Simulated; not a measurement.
**Cl2GaHO···PH3: density, localisation and related maps**

```csv
atom,x (Å),y (Å),z (Å)
Ga,0.1415,-0.0643,0.1874
O,-0.1858,-0.6138,1.8421
H,-1.1204,-0.5408,2.0827
Cl,2.0928,-0.3773,-0.6045
Cl,-1.4664,0.4902,-1.1161
P,0.8181,3.0278,1.2795
H,1.9009,2.3020,0.6974
H,-0.0756,2.7473,0.1985
H,0.3769,1.9130,2.0607
```

Method: RKS r2SCAN/def2-SVP.

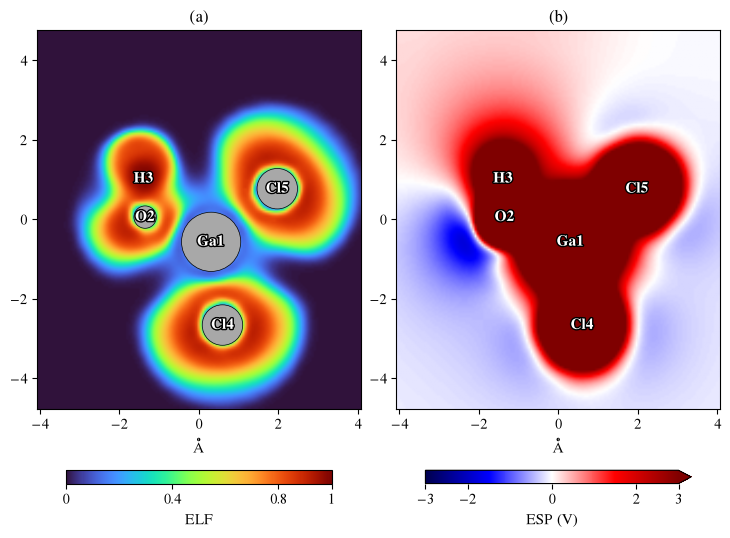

Figure 1. (a) electron localisation function; (b) molecular electrostatic potential on the plane of atoms Ga1, O2 and H3. Grey discs cover the atomic cores in the ELF map.

Read the bonding off the picture.

Answer. The plane passes through Ga, O, H and Cl nuclei. Ga–O (1.77 Å): the ELF peaks at about 0.85 in the valence shell of O, 0.6 Å from its nucleus, and is about 0.25 at the midpoint. Ga–Cl (2.13 Å): the ELF peaks at about 0.85 in the valence shell of Cl, 0.9 Å from its nucleus, and is about 0.55 at the midpoint. O–H (0.97 Å): the ELF climbs to about 1 towards the hydrogen, as it does in any bond to H (a covalent bond by its length). The ELF also peaks beside Cl4, O2 and Cl5, away from the bonds: lone-pair regions. Outside the dense part of the complex the potential is most negative (−1.8 V) near O2.

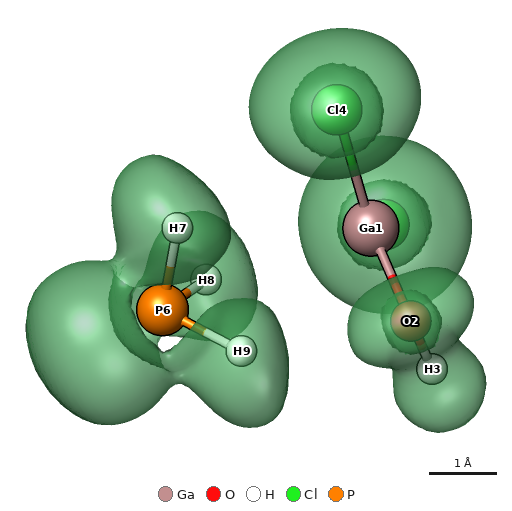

Figure 2. Isosurface of the ELF at 0.75 (green), seen across its widest extent. Core shells and regions of very low density are left out.

Describe the localisation domains.

Answer. The surface consists of two regions wrapped around Cl (the valence shell of each), one joined region spread over several atoms (H, O), in which their bonds and any lone pairs are merged and one joined region spread over several atoms (H, P), in which their bonds and any lone pairs are merged. Along the contacts the grid gives the following. Ga1···H9 (2.73 Å): the ELF dips to about 0.05 between them.

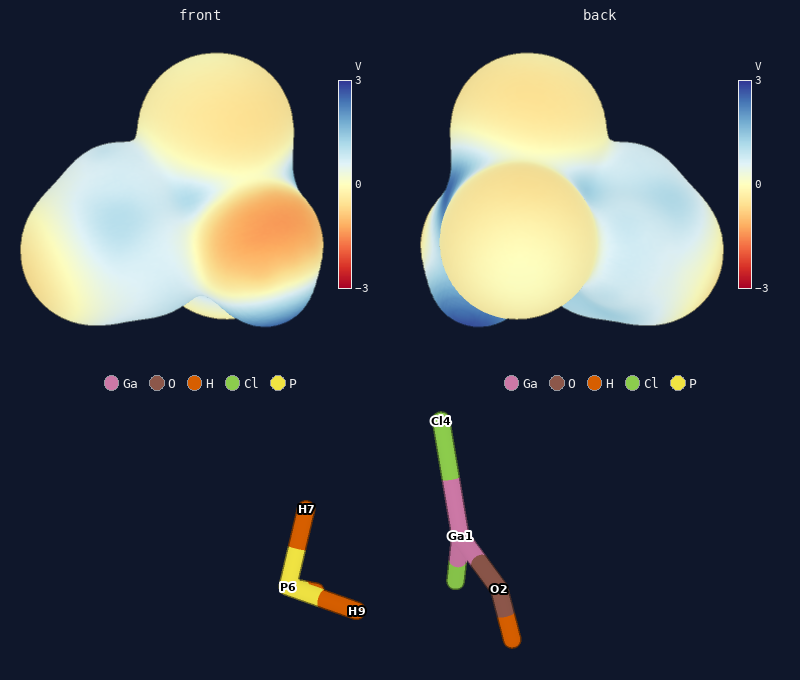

Figure 3. The electrostatic potential painted on the density surface at 0.002 e/bohr³, seen from the front and from behind; red is negative and blue positive. The bare structure is drawn below in the same view.

Describe the electrostatic potential map.

Answer. The most negative region (about −1.3 V, or −30 kcal/mol for a unit charge) lies over O2, the most positive (about +2.6 V, or +60 kcal/mol for a unit charge) over H3. O2 is a likely acceptor of a hydrogen bond.

The r2SCAN/def2-SVP relaxation behind this (9 atoms in its input) took 36 s (wall time) on 4 threads of Arm Neoverse V2, with a peak memory of 0.22 GiB. Command: `dft run input.yaml --threads 4 --pin off --max-ram 5120MiB --backend cpu --events-out ev --progress --plain --runs-dir out`. The host was shared with other jobs. The program was a development build.
